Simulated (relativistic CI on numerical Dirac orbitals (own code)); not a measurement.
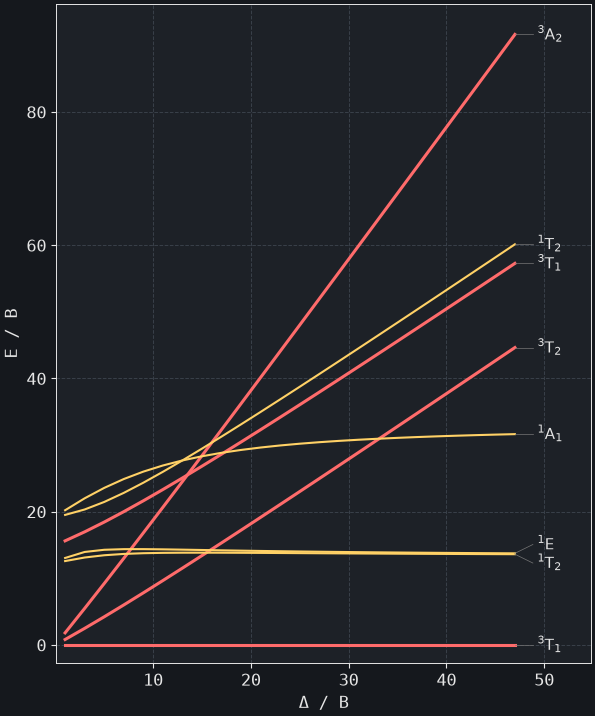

Term energies above the ground term against the cubic field splitting, with B = 920 cm⁻¹, C = 3,330 cm⁻¹. Parametric ligand-field model of a d shell (Racah B and C, crystal field, no spin-orbit coupling), computed by exact diagonalisation. Parity subscripts are left off.

**Which d count and geometry does this diagram belong to?**

d² in an octahedral field (d⁸ in a tetrahedral field gives the same diagram). The ground term is ³T₁ over the whole range. At Δ/B = 27.0 the lowest spin-allowed transitions from ³T₁ go to ³T₂ at 23,000 cm⁻¹ (435 nm), ³T₁ at 34,900 cm⁻¹ (286 nm) and ³A₂ at 47,800 cm⁻¹ (209 nm).
